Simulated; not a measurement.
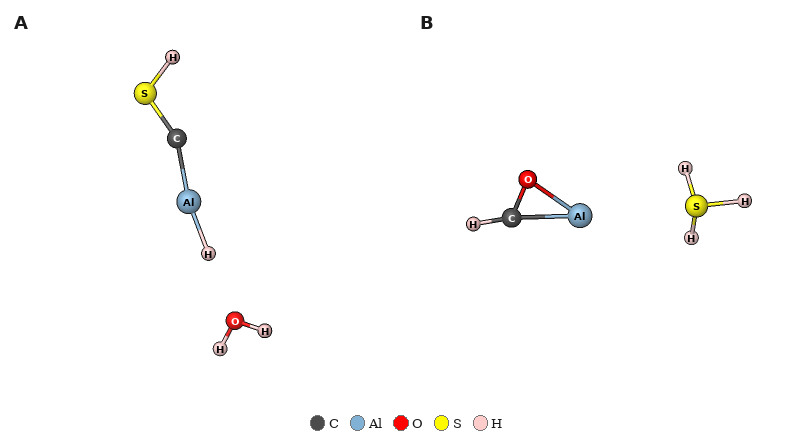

2 stationary structures of one formula. Charge +1, singlet. Geometries: PBE0-D4/def2-TZVP. Electronic energies: RHF-CCSD(T) (frozen core)/def2-TZVPP, without zero-point energy. No frequency run is at hand to confirm each as a minimum. Each is one conformer, not always the lowest.

### Which structure is the most stable?

B is lowest (C1); A lies 40.4 kJ/mol above it.

Give E(B) − E(A) in kJ/mol at these levels too: RHF-CCSD(T) (frozen core)/def2-TZVPP; r2SCAN-D4/def2-TZVPP; ωB97M-V/def2-TZVPP; PBE-D4/def2-TZVPP; PBE0-D4/def2-TZVPP; PBE0-D4/def2-TZVP; B3LYP-D4/def2-TZVPP.

| level | E(B) − E(A) (kJ/mol) |
| --- | --- |
| RHF-CCSD(T) (frozen core)/def2-TZVPP | −40.4 |
| r2SCAN-D4/def2-TZVPP | −39.6 |
| ωB97M-V/def2-TZVPP | −44.5 |
| PBE-D4/def2-TZVPP | −47.9 |
| PBE0-D4/def2-TZVPP | −47.3 |
| PBE0-D4/def2-TZVP | −51.5 |
| B3LYP-D4/def2-TZVPP | −38.7 |

Time and hardware: 14 timed runs behind this (inputs of 8 atoms) took 2.1 s to 2.4 min of wall time each (median 5.2 s), on 2 threads of Arm Neoverse V1. The hosts were shared, and the program was a development build.
